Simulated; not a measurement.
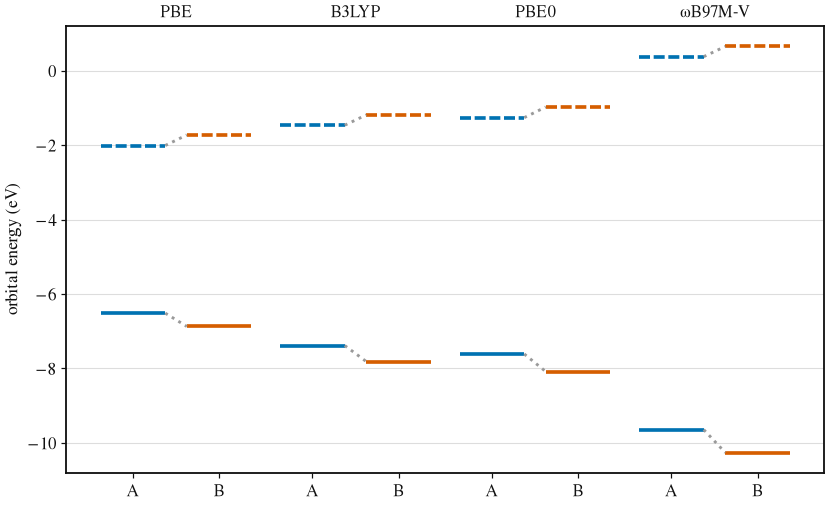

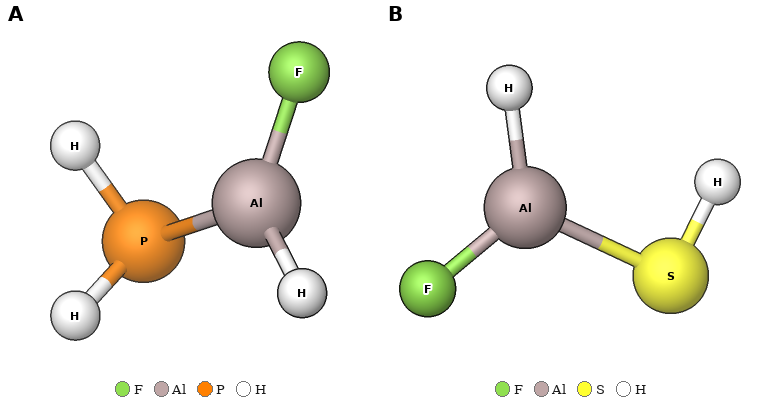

One change: A, AlPH₃F (SMILES [F][AlH][PH2]), becomes B, AlH₂SF (SMILES [F][AlH][SH]). PH₂ on Al is replaced by SH. HOMO (solid) and LUMO (dashed) computed in def2-TZVPP at PBE0-D4/def2-TZVP geometries, both minima by their frequencies, gas phase. Empty levels above zero depend strongly on the basis.

### What does the change do to HOMO and LUMO?

PBE: the HOMO falls by 0.36 eV, the LUMO rises by 0.28 eV, and the separation goes from 4.51 to 5.15 eV. B3LYP: the HOMO falls by 0.43 eV, the LUMO rises by 0.28 eV, and the separation goes from 5.92 to 6.63 eV. PBE0: the HOMO falls by 0.47 eV, the LUMO rises by 0.29 eV, and the separation goes from 6.35 to 7.11 eV. ωB97M-V: the HOMO falls by 0.62 eV, the LUMO rises by 0.28 eV, and the separation goes from 10.02 to 10.92 eV.

### Do the functionals agree on the effect?

They agree on the direction for both levels; the HOMO shift lies between −0.62 and −0.36 eV and the LUMO shift between 0.28 and 0.29 eV, while the separations themselves differ by up to 5.8 eV between functionals.
